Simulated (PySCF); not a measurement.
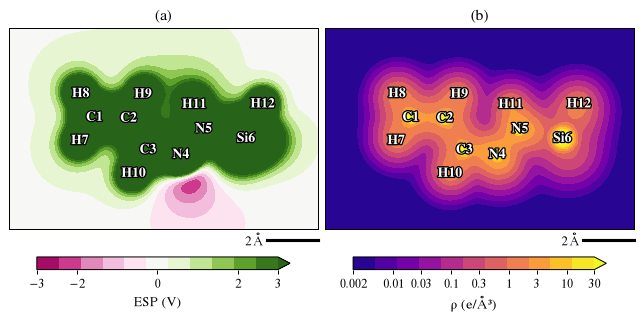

Figure 1: C₃H₈N₂Si. (a) molecular electrostatic potential; (b) total electron density on the plane of atoms N4, N5 and Si6.

Geometry: GFN2-xTB.

These are results of PySCF 2.14.0, wB97X-D/def2-SVPD, SCF density, gas phase, not measurements.

```xyz
14

C     3.0227    0.1140    0.3042
C     1.6918    0.1071    0.3030
C     0.9105   -0.1615   -0.8841
N    -0.3583   -0.2004   -1.0361
N    -1.2230    0.0180   -0.0424
Si   -2.9302   -0.0610   -0.3585
H     3.5857   -0.0829   -0.5931
H     3.5924    0.3157    1.1951
H     1.1623    0.3100    1.2265
H     1.4636   -0.3619   -1.7931
H    -0.8450    0.2246    0.8794
H    -3.5079    0.2329    0.9541
H    -3.2791   -1.4017   -0.8259
H    -3.2862    0.9465   -1.3562
```

Question: Describe what can be read from this map.

Answer: The plane passes through C, N, Si and H nuclei. C–N (1.28 Å): ρ is about 2.7 e/Å³ halfway. C–C (1.33 Å): ρ is about 2.3 e/Å³ halfway. N–N (1.34 Å): ρ at the midpoint is about 2.5 e/Å³. Si–N (1.74 Å): the density is about 1.1 e/Å³ at the midpoint. N–H (1.02 Å): the density is about 2.8 e/Å³ at the midpoint. Outside the dense part of the molecule the potential is most negative (−2.3 V) near N4.

The TDDFT wB97X-D/def2-SVPD run behind this (14 atoms in its input) took 82 s of wall time on one thread (processor not recorded).
